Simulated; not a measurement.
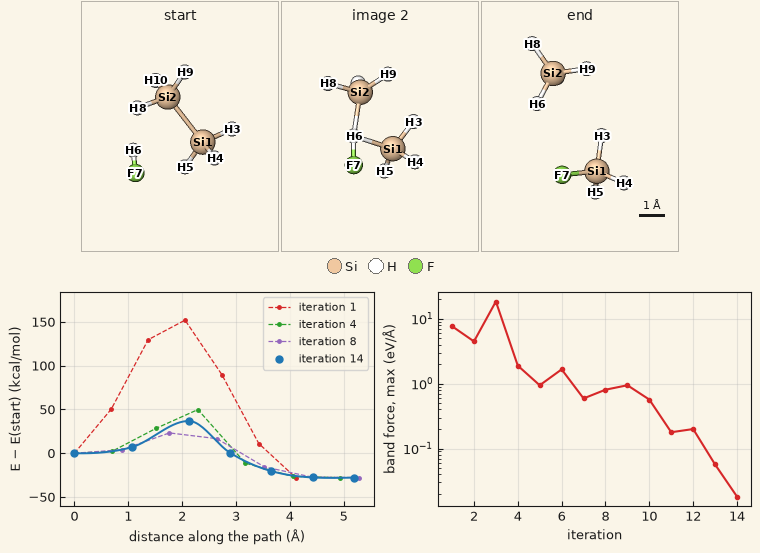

A nudged-elastic-band calculation for Si2H7F. Images are numbered from 0 (start) to 6 (end). The plot follows the band through its iterations. The picture is a ball-and-stick view, seen at a tilt.

Level of theory: RKS B3LYP-D4/def2-SVP. Settings: 5 movable images; climbing image.

How did the profile develop, and is the result final?

The run is converged, with reservations. The band converged in 14 iterations. The largest component of the band force went from 7.7 to 0.018 eV/Å. The climbing image converged on the top of the path. The largest force component is 0.16 eV/Å at the start and 0.69 eV/Å at the end; unless such forces sit on atoms held in place, that end is no minimum, and the barrier measured from it can be far off. The first iteration put the highest image at 152.1 kcal/mol. The highest point, image 2, lies 36.9 kcal/mol above the start and 64.7 kcal/mol above the end; the end is at −27.8 kcal/mol relative to the start.

Cost: 77 s on 4 threads of Arm Neoverse V1 (shared host).
